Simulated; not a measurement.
# WS2 (R3m): how far a G0W0 gap depends on its settings, part 2 of 2

Plane waves.

## (3) 204 empty bands, 140 eV

Contents of input.yaml:

```yaml
crystal:
  lattice:
    - [1.585886693, 0.9156121092, 6.2374696033]
    - [-1.585886693, 0.9156121092, 6.2374696033]
    - [0.0, -1.8312242183, 6.2374696033]
  atoms:
    - { symbol: W, position: [-1.15684e-05, -1.15684e-05, -1.15684e-05] }
    - { symbol: S, position: [0.4167981707, 0.4167981707, 0.4167981707] }
    - { symbol: S, position: [0.2498800644, 0.2498800644, 0.2498800644] }
kpoints:
  mp_grid: { grid: [6, 6, 6] }
hamiltonian:
  xc: pbe
scf:
  occupations: { method: fixed }
gw:
  n_empty_bands: 204
  ecut_chi: 140
  qp_bands: [v2, c2]
  qp_kpoints: band_edges
  screening: { model: contour_deformation }
```

On the command line:

```bash
dft run input.yaml --threads 2 --pin off --max-ram 3686MiB --backend cpu --events-out ev --progress --plain --runs-dir out
```

The log of the run:

```text
Warning: RAYON_NUM_THREADS=2 ignored (pool sized by the plan → 2); use --threads N
Engine: dft, aarch64-unknown-linux-gnu
Pseudopotentials: kind: paw
Pseudopotential: W, paw, valence charge 14, recommended cutoff 420 eV (normal), W.paw
Pseudopotential: S, paw, valence charge 6, recommended cutoff 420 eV (normal), S.paw
Functional definition: PBE
  parameter kappa = 0.804
  parameter beta = 0.06672455060314922
  exchange = pbe_x(kappa = kappa, mu = beta*pi^2/3)
  correlation = pbe_c(beta = beta)
Crystal: 3 atoms, lattice volume = 54.343 Å³
Basis set: ecut = 420 eV, 1041 PW (Γ)
Bands: 17, of which v1, the nominal top of the filled ones, is band 13 counted from 1 (12 counted from 0)
Symmetry: 6 space group operations
Space group: R3m (ITA 160), of the structure as read, at distance tolerance 3.8e-5 Å
k-points: 32 of 216 (time reversal used)
Non-local potential: W, projectors of the file, l = 0: 3, l = 1: 2, l = 2: 2, l = 3: 1
Non-local potential: S, projectors of the file, l = 0: 2, l = 1: 2, l = 2: 2
PAW form: soft (Blöchl's): semilocal exchange-correlation on the pseudo side does not see the compensation charge
PAW one-centre angular grid: W, 590 points (default); XC on 64 Gauss nodes
PAW one-centre angular grid: S, 110 points (default); XC on 64 Gauss nodes
Initial density: superposition of atomic densities (neutral atoms: chi_scale 0, normalization atom), corrected by the library's trained network
Initial wavefunctions: pseudopotential atomic-orbital guess
Functional: x = pbe(κ = 0.804, μ = 0.2195149727645171), c = pbe(β = 0.06672455060314922)
SCF iter   1: F=—  HF=-12191.385848 eV  |F-HF|=—  |Δ(HF+E_count)|=         —  Δρ=5.20e-3  dr2=8.50e-3  ethr=1.77e-3  ⟨swp⟩=5.0  Hψ=2712  notcnv=0  defer=45
preconditioner: auto → none  [insulator: Δε(μ)=1.076 eV  Ē_g=8.795 eV  n_scr=16 (ndim 8)  ℏωp=21.4 eV  f_vac=0.020  ε∞_Penn≈6.9]
SCF iter   2: F=—  HF=-12191.390692 eV  |F-HF|=—  |Δ(HF+E_count)|=   4.84e-3  Δρ=3.75e-3  dr2=1.60e-2  ethr=3.27e-5  ⟨swp⟩=2.7  Hψ=1098  notcnv=0  defer=64
SCF iter   3: F=—  HF=-12191.389435 eV  |F-HF|=—  |Δ(HF+E_count)|=   1.26e-3  Δρ=2.17e-3  dr2=2.82e-3  ethr=3.27e-5  ⟨swp⟩=2.5  Hψ=848  notcnv=0  defer=64
SCF iter   4: F=—  HF=-12191.390165 eV  |F-HF|=—  |Δ(HF+E_count)|=   7.30e-4  Δρ=7.43e-4  dr2=1.52e-4  ethr=1.08e-5  ⟨swp⟩=2.0  Hψ=770  notcnv=0  defer=64
SCF iter   5: F=—  HF=-12191.390319 eV  |F-HF|=—  |Δ(HF+E_count)|=   1.54e-4  Δρ=1.92e-4  dr2=2.74e-5  ethr=5.86e-7  ⟨swp⟩=2.0  Hψ=823  notcnv=0  defer=59
SCF iter   6: F=—  HF=-12191.390324 eV  |F-HF|=—  |Δ(HF+E_count)|=   4.61e-6  Δρ=6.49e-5  dr2=1.56e-6  ethr=1.06e-7  ⟨swp⟩=2.1  Hψ=747  notcnv=0
SCF iter   7: F=—  HF=-12191.390325 eV  |F-HF|=—  |Δ(HF+E_count)|=   1.37e-6  Δρ=1.51e-5  dr2=1.56e-7  ethr=5.98e-9  ⟨swp⟩=2.0  Hψ=829  notcnv=0
SCF iter   8: F=-12191.390326 eV  HF=-12191.390326 eV  |F-HF|=1.27e-8  |Δ(HF+E_count)|=   1.09e-7  Δρ=3.63e-6  dr2=3.58e-9  ethr=3.85e-10  ⟨swp⟩=5.0  Hψ=1817  notcnv=0
SCF 1 converged in 8 iterations: F = -12191.390326 eV  dr2 = 3.58e-9
NSCF: frozen V_eff on 32 k-points
G₀W₀ screening: q 1/32
G₀W₀ screening: q 2/32 (q-point 6)
G₀W₀ screening: q 3/32 (q-point 7)
G₀W₀ screening: q 4/32 (q-point 8)
G₀W₀ screening: q 5/32 (q-point 11)
G₀W₀ screening: q 6/32 (q-point 20)
G₀W₀ screening: q 7/32 (q-point 21)
G₀W₀ screening: q 8/32 (q-point 22)
G₀W₀ screening: q 9/32 (q-point 24)
G₀W₀ screening: q 10/32 (q-point 2)
G₀W₀ screening: q 11/32 (q-point 3)
G₀W₀ screening: q 12/32 (q-point 5)
G₀W₀ screening: q 13/32 (q-point 9)
G₀W₀ screening: q 14/32 (q-point 10)
G₀W₀ screening: q 15/32 (q-point 12)
G₀W₀ screening: q 16/32 (q-point 15)
G₀W₀ screening: q 17/32 (q-point 16)
G₀W₀ screening: q 18/32 (q-point 17)
G₀W₀ screening: q 19/32 (q-point 18)
G₀W₀ screening: q 20/32 (q-point 19)
G₀W₀ screening: q 21/32 (q-point 23)
G₀W₀ screening: q 22/32 (q-point 25)
G₀W₀ screening: q 23/32 (q-point 26)
G₀W₀ screening: q 24/32 (q-point 28)
G₀W₀ screening: q 25/32 (q-point 29)
G₀W₀ screening: q 26/32 (q-point 30)
G₀W₀ screening: q 27/32 (q-point 31)
G₀W₀ screening: q 28/32 (q-point 4)
G₀W₀ screening: q 29/32 (q-point 13)
G₀W₀ screening: q 30/32 (q-point 14)
G₀W₀ screening: q 31/32 (q-point 27)
G₀W₀ screening: q 32/32
G₀W₀ self-energy: k 1/14
G₀W₀ self-energy: k 2/14
G₀W₀ self-energy: k 3/14
G₀W₀ self-energy: k 4/14
G₀W₀ self-energy: k 5/14
G₀W₀ self-energy: k 6/14
G₀W₀ self-energy: k 7/14
G₀W₀ self-energy: k 8/14
G₀W₀ self-energy: k 9/14
G₀W₀ self-energy: k 10/14
G₀W₀ self-energy: k 11/14
G₀W₀ self-energy: k 12/14
G₀W₀ self-energy: k 13/14
G₀W₀ self-energy: k 14/14
NSCF: frozen V_eff on 1 k-points
NSCF: frozen V_eff on 1 k-points
NSCF: frozen V_eff on 1 k-points
SCF converged after 8 iterations
Free energy (F): -12191.390326 eV
Harris-Foulkes:  -12191.390326 eV  (|F-HF|=1.27e-8)
Internal energy: -12191.390326 eV  (E = F + TS)
E sigma→0 (E₀):  -12191.390326 eV
Fermi energy:    11.395487 eV
--- Per-component energies (eV) ---
  E_band       = -195.199439
  E_kinetic    = 666.878984
  E_local      = -1812.948944  (includes V_loc(G=0)·N_el)
  E_nonlocal   = 57.389553
  E_hartree    = 721.985924
  E_xc         = -462.400584
  E_vxc        = -415.363915  (∫ρ·V_xc dr)
  E_paw        = -9763.162593  (= ΣΔE_a)
  E_vpaw       = -135.126876  (= ΣTr[D̂ρ^β])
  E_aug_tail   = -0.000061  (compensation charges beyond the density's cutoff)
  E_ewald      = -1599.132605
  E_smearing   = -0.000000  (= −TS)
  E_closure    = 0.000000  (closes the sum)
  Σ components = -12191.390326   (vs F -12191.390326, Δ=0.00e0)
--- Band table (eV; the first three rows and the last of 32) ---
  k-point 0: bands = ["-63.1764", "-27.4714", "-27.3041", "-27.3041", "-4.1956", "-2.2506", "3.8630", "7.8537", "7.8537", "9.0833", "9.0833", "9.8031", "10.2501", "13.6068", "13.6068", "13.8864", "13.8864"]
  k-point 1: bands = ["-63.1720", "-27.4553", "-27.3926", "-27.3247", "-3.7431", "-2.1194", "4.3993", "6.8650", "7.8539", "8.2884", "8.4704", "9.8468", "10.2066", "12.9480", "13.5692", "13.7600", "14.3046"]
  k-point 2: bands = ["-63.1631", "-27.5658", "-27.4229", "-27.3656", "-2.6726", "-1.8165", "4.7789", "5.9446", "6.3829", "7.5979", "9.1239", "9.1577", "9.4895", "13.1304", "13.4018", "14.7140", "15.1011"]
  k-point 31: bands = ["-63.1764", "-27.4715", "-27.3041", "-27.3041", "-4.0079", "-2.6138", "4.7855", "7.6893", "7.8397", "7.8397", "9.1123", "9.1123", "11.3955", "13.6842", "13.6842", "13.7698", "13.7698"]
--- G₀W₀: contour deformation, 7 samples at zero and on the imaginary axis and 2 off it, 216 q-points, 204 empty bands' worth ---
  eigenvalues of the whole cell's RPA ε∞ on this k-mesh (on a slab, of 1 + 4πα/V) = 5.4983, 13.9994, 13.9994; static W/v taken at q = 0 is 0.026020
  gw.qp_kpoints: band_edges: 14 of 32 stored k-points solved, in 1 pass; an edge of the gap read off the rows below is read off those points alone
    valence top: of the k-points left out ik 13 came nearest to being solved in a further pass, in band 13 (counted from 1, as in the quasiparticle table): it holds the edge there only if its correction is more favourable than any solved in that band by at least 0.578 eV; those differ by 0.161 eV
    conduction bottom: of the k-points left out ik 4 came nearest to being solved in a further pass, in band 14 (counted from 1, as in the quasiparticle table): it holds the edge there only if its correction is more favourable than any solved in that band by at least 0.545 eV; those differ by 0.159 eV
    ik  band        ε_KS         Σx   Σc(E_QP)       V_xc       Z   E_QP_lin       E_QP  E_QP is
     1    12      9.8468   -18.7048     1.9547   -16.2782  0.7525     9.3710     9.3750  root
     1    13     10.2066   -18.8692     1.1037   -17.4605  0.7488     9.9001     9.9016  root
     1    14     12.9480   -13.1693    -3.9740   -17.3217  0.7584    13.1269    13.1264  root
     1    15     13.5692   -14.2305    -4.1929   -18.6688  0.7437    13.8158    13.8146  root
     3    12      9.5385   -19.1427     1.9889   -16.7077  0.7527     9.0889     9.0924  root
     3    13      9.7212   -18.0019     1.4340   -16.1746  0.7537     9.3249     9.3280  root
     3    14     13.6555   -16.6701    -4.8289   -21.8158  0.7352    13.9745    13.9722  root
     3    15     13.9901   -15.0014    -4.8399   -20.0786  0.7307    14.2290    14.2274  root
     5    12      9.4752   -18.9380     2.1845   -16.2605  0.7483     8.9775     8.9822  root
     5    13      9.8780   -19.5298     1.2179   -18.0291  0.7453     9.5938     9.5953  root
     5    14     12.6581   -13.3167    -3.8928   -17.3892  0.7620    12.8383    12.8378  root
     5    15     13.4930   -14.6627    -4.5240   -19.4568  0.7459    13.7646    13.7631  root
     8    12      9.6258   -19.1462     2.1403   -16.5230  0.7490     9.1385     9.1428  root
     8    13      9.8738   -19.5364     1.2011   -18.0566  0.7452     9.5937     9.5952  root
     8    14     12.4741   -13.0018    -3.8051   -16.9642  0.7646    12.6318    12.6315  root
     8    15     13.5245   -14.8713    -4.5425   -19.6816  0.7424    13.7939    13.7923  root
     9    12      9.0714   -19.5521     2.0926   -17.0351  0.7453     8.6433     8.6471  root
     9    13      9.5804   -18.7338     1.3695   -17.0468  0.7448     9.2609     9.2629  root
     9    14     13.2842   -15.2918    -4.3814   -19.9512  0.7461    13.5636    13.5622  root
     9    15     13.3180   -13.9490    -4.3310   -18.4952  0.7508    13.5341    13.5333  root
    10    12      8.6290   -19.0942     2.5502   -16.0333  0.7340     8.1114     8.1182  root
    10    13     10.1527   -19.0106     1.0176   -17.6966  0.7526     9.8549     9.8563  root
    10    14     13.3289   -15.0400    -4.2143   -19.4752  0.7477    13.5506    13.5497  root
    10    15     14.0548   -15.7438    -5.0127   -21.0516  0.7298    14.3524    14.3499  root
    11    12      8.3595   -19.8204     2.6754   -16.6581  0.7234     7.8659     7.8727  root
    11    13     10.7398   -18.9582     0.4915   -18.2132  0.7568    10.4857    10.4864  root
    11    14     12.5780   -15.7139    -3.8933   -19.8463  0.7551    12.8179    12.8171  root
    11    15     14.0133   -12.2211    -4.6009   -17.0987  0.7585    14.2915    14.2899  root
    18    12      9.1832   -18.4345     2.1443   -15.7918  0.7474     8.6797     8.6848  root
    18    13     10.5570   -19.2462     0.9218   -18.0474  0.7515    10.2790    10.2801  root
    18    14     13.2991   -13.6856    -4.1925   -18.1080  0.7546    13.5299    13.5290  root
    18    15     13.4089   -14.0782    -4.0880   -18.4037  0.7475    13.6474    13.6464  root
    19    12      9.2717   -18.7643     2.2747   -15.9770  0.7480     8.7539     8.7591  root
    19    13      9.8620   -19.4860     1.2311   -17.9701  0.7451     9.5758     9.5772  root
    19    14     12.9594   -13.8092    -4.0883   -18.1234  0.7568    13.1860    13.1852  root
    19    15     13.5170   -14.2855    -4.5400   -19.1047  0.7526    13.7978    13.7962  root
    24    12      8.3618   -19.8203     2.6743   -16.6592  0.7235     7.8682     7.8750  root
    24    13     10.7406   -18.9630     0.4920   -18.2176  0.7568    10.4865    10.4872  root
    24    14     12.5780   -15.7132    -3.8933   -19.8456  0.7551    12.8179    12.8171  root
    24    15     13.9974   -12.1822    -4.5956   -17.0510  0.7588    14.2721    14.2706  root
    26    12      9.1051   -20.2670     1.6187   -18.2990  0.7507     8.7536     8.7557  root
    26    13     11.2551   -19.3176     0.5476   -18.5191  0.7542    11.0036    11.0043  root
    26    14     13.6581   -13.6843    -4.3091   -18.2989  0.7546    13.9653    13.9637  root
    26    15     13.6581   -13.6843    -4.3091   -18.2989  0.7546    13.9653    13.9637  root
    27    12      9.1073   -18.6290     2.1250   -16.0117  0.7486     8.6100     8.6149  root
    27    13     10.5786   -19.2018     0.8700   -18.0628  0.7517    10.3086    10.3096  root
    27    14     13.4037   -13.7793    -4.2615   -18.2906  0.7550    13.6545    13.6534  root
    27    15     13.4860   -14.1879    -4.1171   -18.5475  0.7459    13.7297    13.7286  root
    29    12      9.0306   -18.6219     2.1563   -15.9691  0.7481     8.5289     8.5340  root
    29    13     10.6084   -19.2458     0.8428   -18.1387  0.7517    10.3432    10.3441  root
    29    14     13.4108   -14.1042    -4.0764   -18.4186  0.7475    13.6498    13.6488  root
    29    15     13.5252   -13.8355    -4.4472   -18.5814  0.7599    13.8254    13.8239  root
    31    12      9.1123   -20.2715     1.6093   -18.3140  0.7508     8.7620     8.7641  root
    31    13     11.3955   -19.4664     0.4329   -18.8009  0.7539    11.1625    11.1630  root
    31    14     13.6842   -13.6641    -4.3276   -18.2966  0.7542    13.9907    13.9891  root
    31    15     13.6842   -13.6641    -4.3276   -18.2966  0.7542    13.9907    13.9891  root
```

Wall time 13 min (2 threads of Arm Neoverse V2, shared host); peak memory 0.73 GiB.

On its 6×6×6 mesh the gap goes from 1.08 eV (PBE) to 1.47 eV, a shift of +0.39 eV, with 204 empty bands and a screening cutoff of 140 eV. The renormalisation factors Z of the two edge bands lie between 0.74 and 0.76.

## (4) 375 empty bands, 210 eV

Changes to input.yaml since step 3:

```diff
@@ -16,4 +16,4 @@
 gw:
-  n_empty_bands: 204
-  ecut_chi: 140
+  n_empty_bands: 375
+  ecut_chi: 210
   qp_bands: [v2, c2]
```

On the command line:

```bash
dft run input.yaml --threads 2 --pin off --max-ram 3686MiB --backend cpu --events-out ev --progress --plain --runs-dir out
```

The log of the run:

```text
Warning: RAYON_NUM_THREADS=2 ignored (pool sized by the plan → 2); use --threads N
[... 9 set-up lines as earlier in the session ...]
Crystal: 3 atoms, lattice volume = 54.343 Å³
Basis set: ecut = 420 eV, 1041 PW (Γ)
Bands: 17, of which v1, the nominal top of the filled ones, is band 13 counted from 1 (12 counted from 0)
[... 2 set-up lines as earlier in the session ...]
k-points: 32 of 216 (time reversal used)
[... 8 set-up lines as earlier in the session ...]
SCF iter   1: F=—  HF=-12191.385848 eV  |F-HF|=—  |Δ(HF+E_count)|=         —  Δρ=5.20e-3  dr2=8.50e-3  ethr=1.77e-3  ⟨swp⟩=5.0  Hψ=2712  notcnv=0  defer=45
preconditioner: auto → none  [insulator: Δε(μ)=1.076 eV  Ē_g=8.795 eV  n_scr=16 (ndim 8)  ℏωp=21.4 eV  f_vac=0.020  ε∞_Penn≈6.9]
SCF iter   2: F=—  HF=-12191.390692 eV  |F-HF|=—  |Δ(HF+E_count)|=   4.84e-3  Δρ=3.75e-3  dr2=1.60e-2  ethr=3.27e-5  ⟨swp⟩=2.7  Hψ=1098  notcnv=0  defer=64
SCF iter   3: F=—  HF=-12191.389435 eV  |F-HF|=—  |Δ(HF+E_count)|=   1.26e-3  Δρ=2.17e-3  dr2=2.82e-3  ethr=3.27e-5  ⟨swp⟩=2.5  Hψ=848  notcnv=0  defer=64
SCF iter   4: F=—  HF=-12191.390165 eV  |F-HF|=—  |Δ(HF+E_count)|=   7.30e-4  Δρ=7.43e-4  dr2=1.52e-4  ethr=1.08e-5  ⟨swp⟩=2.0  Hψ=770  notcnv=0  defer=64
SCF iter   5: F=—  HF=-12191.390319 eV  |F-HF|=—  |Δ(HF+E_count)|=   1.54e-4  Δρ=1.92e-4  dr2=2.74e-5  ethr=5.86e-7  ⟨swp⟩=2.0  Hψ=823  notcnv=0  defer=59
SCF iter   6: F=—  HF=-12191.390324 eV  |F-HF|=—  |Δ(HF+E_count)|=   4.61e-6  Δρ=6.49e-5  dr2=1.56e-6  ethr=1.06e-7  ⟨swp⟩=2.1  Hψ=747  notcnv=0
SCF iter   7: F=—  HF=-12191.390325 eV  |F-HF|=—  |Δ(HF+E_count)|=   1.37e-6  Δρ=1.51e-5  dr2=1.56e-7  ethr=5.98e-9  ⟨swp⟩=2.0  Hψ=829  notcnv=0
SCF iter   8: F=-12191.390326 eV  HF=-12191.390326 eV  |F-HF|=1.27e-8  |Δ(HF+E_count)|=   1.09e-7  Δρ=3.63e-6  dr2=3.58e-9  ethr=3.85e-10  ⟨swp⟩=5.0  Hψ=1817  notcnv=0
SCF 1 converged in 8 iterations: F = -12191.390326 eV  dr2 = 3.58e-9
NSCF: frozen V_eff on 32 k-points
G₀W₀ screening: q 1/32
G₀W₀ screening: q 2/32 (q-point 6)
G₀W₀ screening: q 3/32 (q-point 7)
G₀W₀ screening: q 4/32 (q-point 8)
G₀W₀ screening: q 5/32 (q-point 11)
G₀W₀ screening: q 6/32 (q-point 20)
G₀W₀ screening: q 7/32 (q-point 21)
G₀W₀ screening: q 8/32 (q-point 22)
G₀W₀ screening: q 9/32 (q-point 24)
G₀W₀ screening: q 10/32 (q-point 2)
G₀W₀ screening: q 11/32 (q-point 3)
G₀W₀ screening: q 12/32 (q-point 5)
G₀W₀ screening: q 13/32 (q-point 9)
G₀W₀ screening: q 14/32 (q-point 10)
```

It took 31 min on 2 threads of Arm Neoverse V2, shared host.

Time ran out before the end; no value is taken from it.

## (5) Results

The summary covers parts 1 to 2.

| start | potentials | frequencies | empty bands | cutoff (eV) | mesh | Kohn-Sham gap (eV) | G0W0 gap (eV) |
| --- | --- | --- | --- | --- | --- | --- | --- |
| PBE | PAW | full | 88 | 80 | 6×6×6 | 1.08 | 1.41 |
| PBE | PAW | full | 204 | 140 | 6×6×6 | 1.08 | 1.47 |

Gaps are those on each run's own mesh. Runs that failed or were set aside have no row.

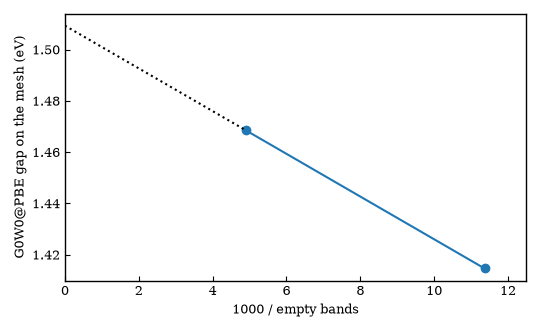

The gap against the inverse number of bands (the cutoff rises with it); dotted: a straight line through the last two points.

With bands and cutoff raised together, from 88 bands at 80 eV to 204 at 140 eV, the gap moves by +0.05 eV; the steps shown don't fix a limit. Spin-orbit coupling is left out.
